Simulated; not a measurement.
AgC (hypothetical), space group Fm-3m: vibrational modes at Γ.

Level of theory: DFT PBEsol, scalar-relativistic, plane waves, PAW. Run with cutoff 420 eV, 16×16×16 k-mesh, Methfessel-Paxton occupations, smearing width 0.15 eV, 4×4×4 q-mesh. The program's warnings: eigensolver not converged and vibrations at or below zero. In a metal soft modes also hang on the k-mesh and the smearing, which were not converged here.

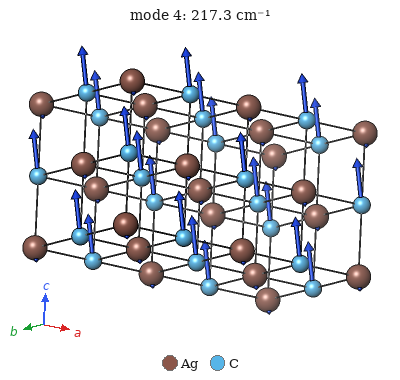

Displacement patterns of mode 4 at Γ; arrows are exaggerated. 2×1×1 conventional cells are drawn. Some periodic images of atoms are drawn too.

Question: What are the main numbers here, and why do they look so?

The highest mode in this list at Γ, 217.3 cm⁻¹, is mostly motion of C (90 % of the kinetic energy). 2 atoms give 6 modes, of which three are translations at zero and 3 are optical. In the optical mode the centre of mass rests, so C takes the share M(Ag)/(M(C) + M(Ag)) = 90 % of the kinetic energy.

Wall times in the study that this comes from, which may hold more runs than are used here (PBEsol, AgC, 2 atoms, cutoff 420 eV), all on 4 threads of Arm Neoverse V2, shared host:

| run | k-mesh | q-mesh | runs | wall time |
| --- | --- | --- | --- | --- |
| SCF | 6×6×6 | – | 1 | 0.32 s |
| cell relaxation | 8×8×8 | – | 1 | 1.8 s |
| cell relaxation | 16×16×16 | – | 2 | 2.2 to 2.5 s each |
| DFPT phonons | 16×16×16 | 4×4×4 | 1 | 5 min |

[Hosts, paths, dates, database ids (printed as entryN), source tags and the programs' standing remarks are cut or masked in the printed files.]

[A step with changed settings may run another functional than the one named; its input shows which.]
